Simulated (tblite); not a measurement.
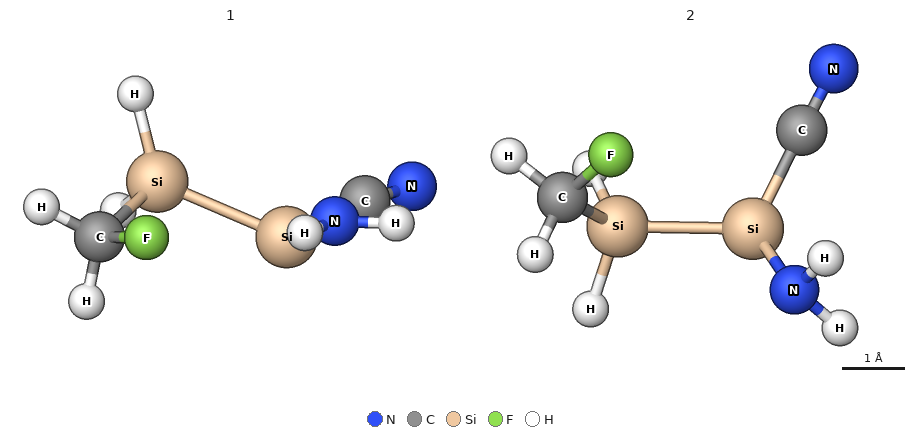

Two geometries of C₂H₆FN₂Si₂ (multiplicity 2), drawn at one scale. One is the start of a relaxation, the other its converged end. Style: ball-and-stick. Shown at a tilt.

Level of theory: GFN2-xTB geometry optimisation, gas phase in tblite 0.8.0. 

Which one is relaxed?

Answer. Structure 1 is the relaxed one. The atom that moves furthest after the best rigid fit is an N atom (2.54 Å). By element the largest moves are N 2.54 Å, H 1.94 Å, C 1.49 Å, F 1.37 Å, Si 0.73 Å. Some distances before and after: Si–Si 2.198 → 2.290 Å, C–Si 1.847 → 1.926 Å, C–Si 1.801 → 1.858 Å, H–N 1.057 → 1.006 Å. Bond angles that change, for instance: Si–Si–H 110.4° → 126.5°, Si–N–H 107.7° → 123.3°, Si–Si–C 116.1° → 102.5°. Among other motions, groups turn about C–Si by about 20°. Over 181 geometry steps the energy falls by 0.641 eV. Cost: 1.1 s on 1 thread of Arm Neoverse V2, on a shared host.
